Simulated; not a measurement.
# Ru(0001) + 1 ML S (top) / vacuum / Ru(0001) under bias, part 2 of 2

Does a monolayer on one electrode make the current depend on the sign of the bias? Case: Ru(0001) + 1 ML S (top) / vacuum / Ru(0001).

unnamed code; plane-wave DFT, PBE, PAW files; relaxation of a short slab with its outermost layers held (the session's first sound run).

So far. Step 2 (Relaxing the junction's middle): The largest force component on a free atom ends at 0.0023 eV/Å, under the tolerance of 0.03, after 5 steps.

## Step 3: Current against voltage

This step: plane-wave DFT, PBE, PAW files; density and current solved under bias between two reservoirs (Landauer), middle relaxed in a short slab, bulk layers laid on.

System of this step: Ru(0001) + 1 ML S (top) / vacuum / Ru(0001). The cell holds 24 atoms: 23 Ru and 1 S. Cell: a = 2.706 Å, b = 2.706 Å, c = 65.317 Å, α = 90.0°, β = 90.0°, γ = 120.0°. It derives from Ru. Regions: left lead, 13 atoms (12 Ru and 1 S); right lead, 11 atoms (11 Ru). Vacuum lies along c.

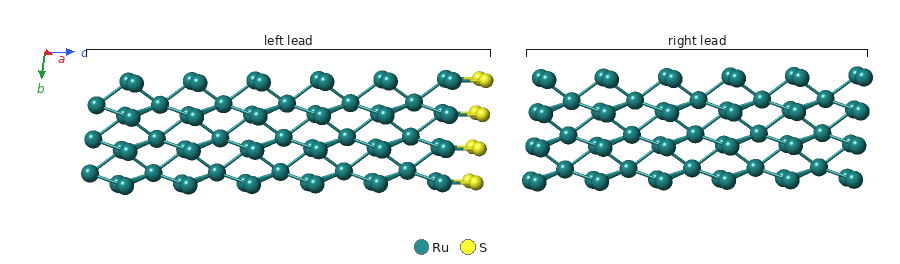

The cell of this step (ruthenium teal, sulfur yellow). Bonds to atoms that aren't drawn are left out. 1×3×1 cells are drawn. Some periodic images of atoms are drawn too.

input.yaml reads:

```yaml
crystal:
  lattice:
    - [2.7058, 0.0, 0.0]
    - [-1.3529, 2.3432915376, 0.0]
    - [0.0, 0.0, 65.3174349195]
  atoms:
    - { symbol: Ru, position: [0.3333333333, 0.6666666667, 0.107168936] }
    - { symbol: Ru, position: [0.0, 0.0, 0.139946555] }
    - { symbol: Ru, position: [0.3333333333, 0.6666666667, 0.1727241741] }
    - { symbol: Ru, position: [0.0, 0.0, 0.2055017932] }
    - { symbol: Ru, position: [0.3333333333, 0.6666666667, 0.2382794122] }
    - { symbol: Ru, position: [0.0, 0.0, 0.2710570313] }
    - { symbol: Ru, position: [0.3333333333, 0.6666666667, 0.3038346503] }
    - { symbol: Ru, position: [0.0, 0.0, 0.3366122694] }
    - { symbol: Ru, position: [0.3333333333, 0.6666666667, 0.3693898885] }
    - { symbol: Ru, position: [0.0, 0.0, 0.4021675075] }
    - { symbol: Ru, position: [0.3333333333, 0.6666666667, 0.435012849] }
    - { symbol: Ru, position: [0.0, 0.0, 0.4678734003] }
    - { symbol: S, position: [0.0, 0.0, 0.5024793176] }
    - { symbol: Ru, position: [0.0, 0.0, 0.5659562499] }
    - { symbol: Ru, position: [0.3333333333, 0.6666666667, 0.5978324925] }
    - { symbol: Ru, position: [0.0, 0.0, 0.6306101115] }
    - { symbol: Ru, position: [0.3333333333, 0.6666666667, 0.6633877306] }
    - { symbol: Ru, position: [0.0, 0.0, 0.6961653497] }
    - { symbol: Ru, position: [0.3333333333, 0.6666666667, 0.7289429687] }
    - { symbol: Ru, position: [0.0, 0.0, 0.7617205878] }
    - { symbol: Ru, position: [0.3333333333, 0.6666666667, 0.7944982068] }
    - { symbol: Ru, position: [0.0, 0.0, 0.8272758259] }
    - { symbol: Ru, position: [0.3333333333, 0.6666666667, 0.860053445] }
    - { symbol: Ru, position: [0.0, 0.0, 0.892831064] }
kpoints:
  mp_grid: { grid: [8, 8, 1] }
hamiltonian:
  xc: pbe
scf:
  occupations: { method: fermi_dirac, width: 0.1 }
  max_iter: 80
output:
  current_voltage:
    leads: [[3, 5], [19, 21]]
    bias: [0.5, -0.5, 1.0, -1.0]
    kmesh: [18, 18]
    de: 0.036
    electrode_ends: [12, 13]
  write_potential: true
  write_density: true
  volumetric_format: npy
  elf: true
```

On the command line:

```bash
dft run input.yaml --threads 4 --pin off --max-ram 15360MiB --backend cpu --events-out ev --progress --plain --runs-dir out
```

Numbers of over 12 decimals in the logs are rounded to 6 here.

The log of the run:

```text
[...]
Crystal: 24 atoms, lattice volume = 414.144 Å³
Basis set: ecut = 420 eV, 8181 PW (Γ)
Bands: 225, of which v1, the nominal top of the filled ones, is band 187 counted from 1 (186 counted from 0)
Symmetry: 6 space group operations
[...]
k-points: 10 of 64 (time reversal used)
[...]
SCF iter   1: F=—  HF=-136109.240543 eV  |F-HF|=—  |Δ(HF+E_count)|=         —  Δρ=2.27e-2  dr2=1.73e2  ethr=1.77e-3  ⟨swp⟩=6.8  Hψ=8336  notcnv=0  defer=14
[...]
SCF iter  10: F=-136108.595688 eV  HF=-136108.595688 eV  |F-HF|=2.02e-8  |Δ(HF+E_count)|=   3.08e-7  Δρ=2.33e-6  dr2=8.44e-8  ethr=2.67e-11  ⟨swp⟩=7.8  Hψ=6286  notcnv=0
SCF 1 converged in 10 iterations: F = -136108.595688 eV  dr2 = 8.44e-8
[...]
bias +0 V, iteration  1: dr2 3.47e-1 eV, mean Fermi level 17.0464 eV
bias +0 V, iteration  2: dr2 2.89e-2 eV, mean Fermi level 17.0503 eV
bias +0 V, iteration  3: dr2 2.22e-3 eV, mean Fermi level 17.0494 eV
bias +0 V, iteration  4: dr2 3.16e-4 eV, mean Fermi level 17.0506 eV
bias +0 V, iteration  5: dr2 1.50e-5 eV, mean Fermi level 17.0512 eV
bias +0 V, iteration  6: dr2 1.37e-6 eV, mean Fermi level 17.0513 eV
bias +0 V, iteration  7: dr2 1.34e-7 eV, mean Fermi level 17.0514 eV
bias +0 V, iteration  8: dr2 1.15e-8 eV, mean Fermi level 17.0514 eV
bias +0.5 V, iteration  1: dr2 6.09e2 eV, mean Fermi level 17.0550 eV
bias +0.5 V, iteration  2: dr2 1.11e2 eV, mean Fermi level 17.0426 eV
bias +0.5 V, iteration  3: dr2 7.17e-1 eV, mean Fermi level 17.0398 eV
bias +0.5 V, iteration  4: dr2 8.50e-3 eV, mean Fermi level 17.0376 eV
bias +0.5 V, iteration  5: dr2 7.20e-4 eV, mean Fermi level 17.0380 eV
bias +0.5 V, iteration  6: dr2 1.01e-4 eV, mean Fermi level 17.0376 eV
bias +0.5 V, iteration  7: dr2 6.00e-6 eV, mean Fermi level 17.0376 eV
bias +0.5 V, iteration  8: dr2 9.30e-7 eV, mean Fermi level 17.0376 eV
bias +0.5 V, iteration  9: dr2 7.48e-8 eV, mean Fermi level 17.0376 eV
bias -0.5 V, iteration  1: dr2 2.08e-2 eV, mean Fermi level 17.0658 eV
bias -0.5 V, iteration  2: dr2 2.94e-3 eV, mean Fermi level 17.0658 eV
bias -0.5 V, iteration  3: dr2 8.99e-5 eV, mean Fermi level 17.0658 eV
bias -0.5 V, iteration  4: dr2 4.42e-6 eV, mean Fermi level 17.0658 eV
bias -0.5 V, iteration  5: dr2 1.03e-5 eV, mean Fermi level 17.0657 eV
bias -0.5 V, iteration  6: dr2 5.83e-7 eV, mean Fermi level 17.0658 eV
bias -0.5 V, iteration  7: dr2 4.99e-8 eV, mean Fermi level 17.0658 eV
bias +1 V, iteration  1: dr2 6.07e-2 eV, mean Fermi level 17.0228 eV
bias +1 V, iteration  2: dr2 6.78e-3 eV, mean Fermi level 17.0249 eV
bias +1 V, iteration  3: dr2 1.16e-3 eV, mean Fermi level 17.0253 eV
bias +1 V, iteration  4: dr2 1.01e-4 eV, mean Fermi level 17.0245 eV
bias +1 V, iteration  5: dr2 2.90e-5 eV, mean Fermi level 17.0249 eV
bias +1 V, iteration  6: dr2 2.12e-6 eV, mean Fermi level 17.0249 eV
bias +1 V, iteration  7: dr2 3.28e-7 eV, mean Fermi level 17.0249 eV
bias +1 V, iteration  8: dr2 1.59e-8 eV, mean Fermi level 17.0249 eV
bias -1 V, iteration  1: dr2 6.14e-1 eV, mean Fermi level 17.0824 eV
bias -1 V, iteration  2: dr2 7.93e-2 eV, mean Fermi level 17.0835 eV
bias -1 V, iteration  3: dr2 9.49e-3 eV, mean Fermi level 17.0842 eV
bias -1 V, iteration  4: dr2 3.16e-4 eV, mean Fermi level 17.0844 eV
bias -1 V, iteration  5: dr2 4.70e-4 eV, mean Fermi level 17.0834 eV
bias -1 V, iteration  6: dr2 2.10e-5 eV, mean Fermi level 17.0838 eV
bias -1 V, iteration  7: dr2 1.33e-6 eV, mean Fermi level 17.0838 eV
bias -1 V, iteration  8: dr2 1.90e-7 eV, mean Fermi level 17.0838 eV
bias -1 V, iteration  9: dr2 6.37e-8 eV, mean Fermi level 17.0838 eV
transmission: 185 of 1850 steps passed
transmission: 370 of 1850 steps passed
[...]
transmission: 1850 of 1850 steps passed
[...]
SCF converged after 10 iterations
Free energy (F): -136108.595688 eV
[...]
Internal energy: -136107.915030 eV  (E = F + TS)
E sigma→0 (E₀):  -136108.255359 eV
Entropy (-TS):   -0.680659 eV (-28.361 meV/atom)
Fermi energy:    17.039379 eV
[...]
--- Band table (eV; the first three rows and the last of 10) ---
  k-point 0: bands = [... 183 lower, 16.0240, 16.0240, 16.0767, 16.0767, 16.2665, 16.3463, 16.3463, 16.4456, ... 34 higher]
  k-point 1: bands = [... 183 lower, 15.6281, 15.6504, 15.6828, 15.9037, 15.9783, 16.0032, 16.0443, 16.0616, ... 34 higher]
  k-point 2: bands = [... 183 lower, 16.2930, 16.3145, 16.4161, 16.4301, 16.4833, 16.5187, 16.5559, 16.5886, ... 34 higher]
  k-point 9: bands = [... 183 lower, 17.5039, 17.7016, 17.7081, 17.7377, 17.9538, 17.9547, 17.9743, 17.9869, ... 34 higher]
--- Current–voltage curve ---
  leads      : [3, 5] from 7.00 to 30.56 and [19, 21] from 39.05 to 58.32 Å, reservoirs outside 21.99 and 46.06
  electrodes : end at 32.82 and 36.97 Å
  density    : 250 bands, filled at a thermal energy of 1.000e-1 eV; current at 300 K
  bias (V)   current (A)   every other point   every other energy   edges, levels   drop (V)   electrons moved   misfit (meV)   iterations
        +0      0.0000e0            0.0000e0             0.0000e0        0.0000e0     +0.000            0.00e0           59.4   8
      +0.5     1.3508e-6           1.0903e-6            1.3442e-6       2.1421e-8     +0.483           8.94e-3           53.1   9
      -0.5    -1.7083e-6          -1.6166e-6           -1.7104e-6       1.8649e-9     -0.481          -8.64e-3           64.5   7
        +1     2.2156e-6           1.8668e-6            2.2094e-6       8.1263e-8     +0.969           1.78e-2           47.5   8
        -1    -3.1961e-6          -3.1629e-6           -3.2133e-6       4.2919e-8     -0.953          -1.63e-2           72.1   9
  At 0 V the conductance is 3.1682e-6 S, 4.9968e13 S/m².
```

Wall time 11 min (4 threads of Intel Xeon Platinum 8488C (Sapphire Rapids), shared host); peak memory 2.9 GiB.

In the SCF lines HF is the Harris–Foulkes energy and dr2 the Hartree energy of the density residual, in eV; the loop may stop once dr2 is under the threshold and the program's other checks hold. Hψ counts applications of the Hamiltonian.

Numbers from this step:

| Item | Value |
| --- | --- |
| free energy | -136108.5957 eV |
| energy at zero smearing | -136108.2554 eV |
| Fermi energy | 17.04 eV |
| conductance at 0 V | 5.00e13 S/m² |
| conductance at 0 V per cell | 0.04089 G₀ |
| current at 0.5 V | 1.35e-6 A |
| voltage drop at 0.5 V | 0.4831 V |
| current at -0.5 V | -1.71e-6 A |
| voltage drop at -0.5 V | -0.4812 V |
| current at 1 V | 2.22e-6 A |
| voltage drop at 1 V | 0.9692 V |
| current at -1 V | -3.20e-6 A |
| voltage drop at -1 V | -0.9535 V |
| cell area | 6.340 Å² |
| I/V at the lowest positive bias, per cell | 0.03487 G₀ |

Cell area 6.340 Å². The current through one cell, I by bias:

| bias (V) | current through one cell, I (μA) |
| --- | --- |
| -1.000 | -3.20 |
| -0.500 | -1.71 |
| 0.000 | 0 |
| 0.500 | 1.35 |
| 1.000 | 2.22 |

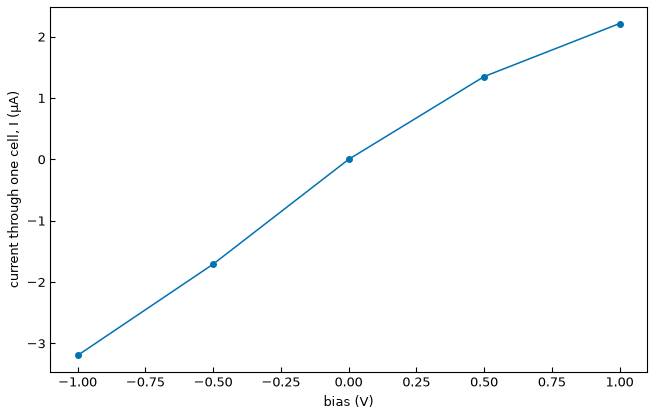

Current through one cell, I against bias.

Curves for up to five of the biases; the window between the two Fermi levels is ±V/2. The transmission per spin, zone mean by energy, zero at the mean Fermi level; read off at these points:

| energy (eV) | 0 V | 0.5 V | -0.5 V | 1 V | -1 V |
| --- | --- | --- | --- | --- | --- |
| -0.60 | - | - | - | 0.0258 | 0.0396 |
| -0.43 | - | 0.0430 | 0.0273 | 0.0689 | 0.0369 |
| -0.40 | - | 0.0449 | 0.0345 | 0.0262 | 0.0593 |
| -0.36 | - | 0.0491 | 0.0524 | 0.0217 | 0.0382 |
| -0.32 | - | 0.0451 | 0.0658 | 0.0268 | 0.0298 |
| -0.29 | - | 0.0425 | 0.0501 | 0.0594 | 0.0257 |
| -0.20 | 0.0406 | 0.0358 | 0.0473 | 0.0302 | 0.0350 |
| -0.14 | 0.0458 | 0.0307 | 0.0546 | 0.0304 | 0.0624 |
| 0.00 | 0.0418 | 0.0325 | 0.0415 | 0.0305 | 0.0452 |
| 0.07 | 0.0352 | 0.0502 | 0.0396 | 0.0247 | 0.0610 |
| 0.14 | 0.0413 | 0.0342 | 0.0384 | 0.0170 | 0.0323 |
| 0.20 | 0.0334 | 0.0382 | 0.0546 | 0.0160 | 0.0398 |
| 0.40 | - | 0.0291 | 0.0302 | 0.0533 | 0.0333 |
| 0.60 | - | - | - | 0.0402 | 0.0455 |

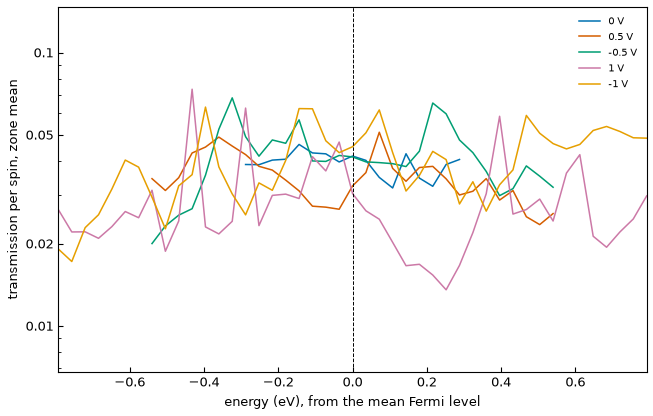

Transmission per spin, zone mean against energy.

Open channels of the leads at 0 V, zone mean against energy, zero at the Fermi level:

| energy (eV) | channels left | channels right |
| --- | --- | --- |
| -0.288 | 1.34 | 1.34 |
| -0.252 | 1.36 | 1.38 |
| -0.216 | 1.38 | 1.38 |
| -0.180 | 1.41 | 1.38 |
| -0.144 | 1.49 | 1.49 |
| -0.108 | 1.45 | 1.45 |
| -0.072 | 1.47 | 1.43 |
| -0.036 | 1.43 | 1.40 |
| 0.000 | 1.41 | 1.40 |
| 0.036 | 1.41 | 1.41 |
| 0.072 | 1.41 | 1.41 |
| 0.108 | 1.41 | 1.41 |
| 0.144 | 1.43 | 1.40 |
| 0.180 | 1.28 | 1.28 |
| 0.216 | 1.30 | 1.30 |
| 0.252 | 1.30 | 1.28 |
| 0.288 | 1.30 | 1.34 |

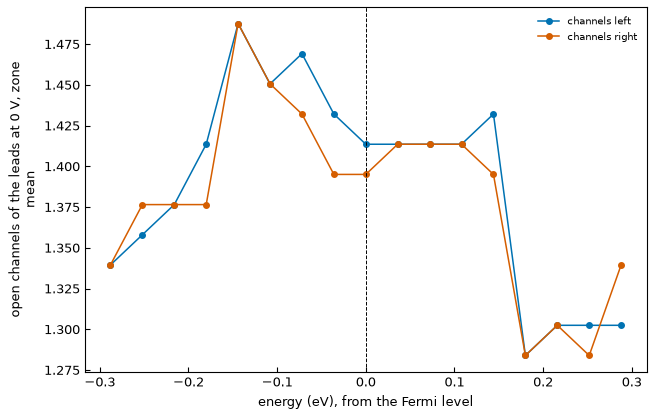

Open channels of the leads at 0 V, zone mean, plotted against energy.

Hartree potential energy less that at 0 V, planar mean against z:

| z (Å) | 0.5 V (eV) | -0.5 V (eV) | 1 V (eV) | -1 V (eV) |
| --- | --- | --- | --- | --- |
| 10 | 0.236 | -0.235 | 0.473 | -0.466 |
| 20 | 0.229 | -0.227 | 0.461 | -0.447 |
| 30 | 0.229 | -0.227 | 0.445 | -0.451 |
| 40 | -0.257 | 0.252 | -0.511 | 0.488 |
| 50 | -0.259 | 0.259 | -0.518 | 0.520 |
| 60 | -0.254 | 0.255 | -0.511 | 0.514 |

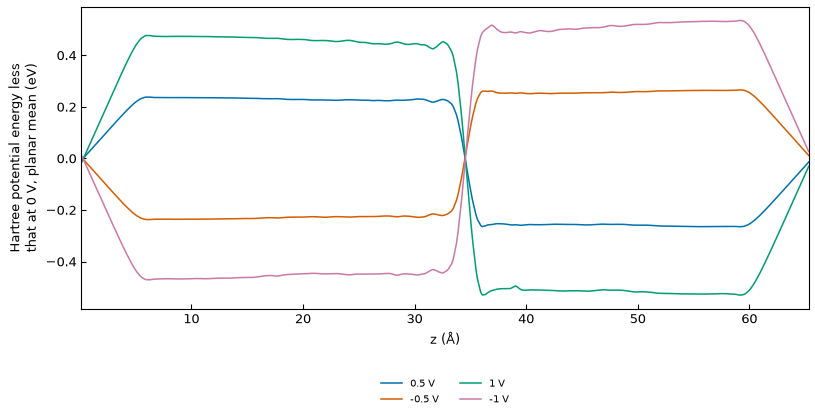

Hartree potential energy less that at 0 V, planar mean against z.

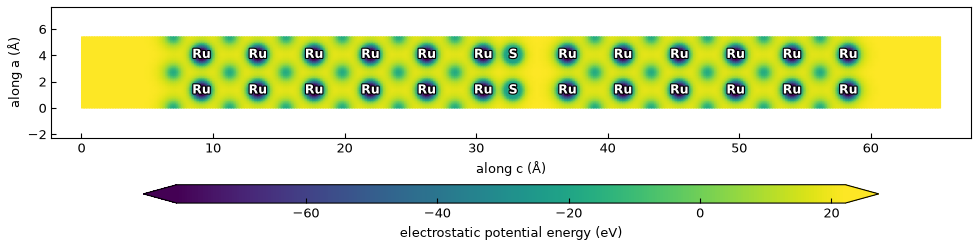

Electrostatic potential energy in the ca plane at fractional y = 1.000, with atoms of Ru and S within 0.2 Å of it. With pseudopotentials it is smooth inside the atoms' cores, unlike the true potential. The map starts off the cell's origin, so that atoms lie inside it.

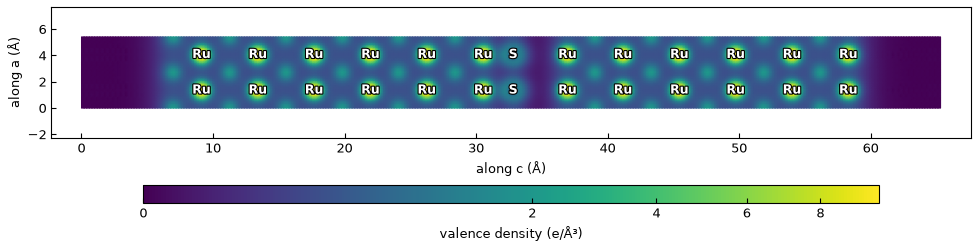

Valence density in the ca plane at fractional y = 1.000, with atoms of Ru and S within 0.2 Å of it. It is the smooth field of the valence electrons, not physical close to the nuclei. The map starts off the cell's origin, so that atoms lie inside it. The colour scale is stretched toward low values.

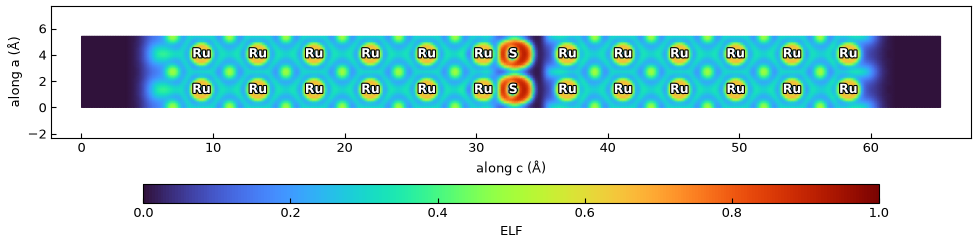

ELF in the ca plane at fractional y = 1.000, with atoms of Ru and S within 0.2 Å of it. It is the smooth field of the valence electrons, not physical close to the nuclei. The map starts off the cell's origin, so that atoms lie inside it.

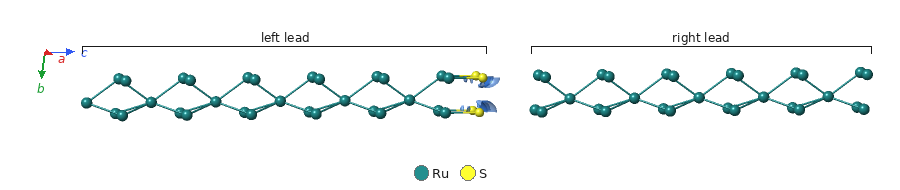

Surface of ELF = 0.84. Bonds to atoms that aren't drawn are left out.

The biased cycles converged, and the potential of a lead differs from one period to the next by at most 72 meV, more than the few hundredths of an eV wanted.

By hand: at 1 V the transmission averages 0.0301 per spin between −V/2 and V/2, so I ≈ G0 T V = 7.748×10⁻⁵ S × 0.0301 × 1 V = 2.3e-6 A, against 2.2e-6 A from the program's sum.

## Step 4: Slope of the curve

This step: plane-wave DFT, PBE, PAW files; density and current solved under bias between two reservoirs (Landauer), differences of the sweep.

Table of dI/dV by differences by bias:

| bias (V) | dI/dV by differences (G0 a cell) |
| --- | --- |
| -0.750 | 0.0384 |
| -0.250 | 0.0441 |
| 0.250 | 0.0349 |
| 0.750 | 0.0223 |

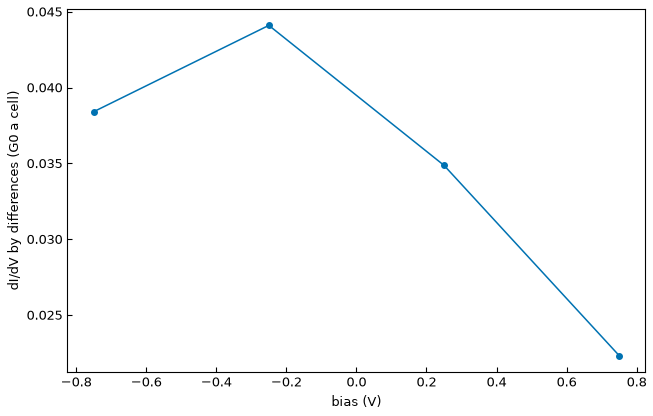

dI/dV by differences, plotted against bias.

Rectification, by row:

| \|V\| (V) | I(+V) / \|I(-V)\| |
| --- | --- |
| 0.5 | 0.7907 |
| 1 | 0.6932 |

## Step 5: Summary of results

| Item | Value |
| --- | --- |
| conductance at 0 V | 5.0e13 S/m² |
| current density at -1 V | -5.04e13 A/m² |
| current density at -0.5 V | -2.69e13 A/m² |
| current density at 0.5 V | 2.13e13 A/m² |
| current density at 1 V | 3.49e13 A/m² |
| voltage drop at 1 V | 0.969 V |

In words: The junction passes 3.5e13 A/m² at 1 V and has a conductance of 5.0e13 S/m² at 0 V. With 0.041 G0 per surface cell the junction is in the tunnelling regime. 96.9 % of the bias falls between the cuts in the two leads at 1 V, the rest at the reservoirs. From 0.5 to 1 V in size, I/V changes by a factor of 0.82 on the positive branch (sublinear) and 0.94 on the negative one (near linear). At ±1 V the current is 1.4 times larger when the upper lead has the higher Fermi level, and the half mesh gives the same sense (1.7). The leads' potential fails to repeat by up to 72 meV, more than the few hundredths of an eV wanted. On every other k-point the current differs by up to 19 % (at 0.5 V), so the mesh isn't converged. After relaxation the S layer stands 2.3 Å over the lower face and 4.1 Å under the upper one. A full monolayer in a 1×1 cell is an idealisation; many of these adsorbates order at lower coverage.

[Logs are printed without paths, hosts, clocks, repeated set-up lines and the standing remarks that a program may print on its own settings, such as how far it seeks lower states.]

[Hosts, paths, dates, database ids (printed as entryN), source tags and the programs' standing remarks are cut or masked in the printed files.]
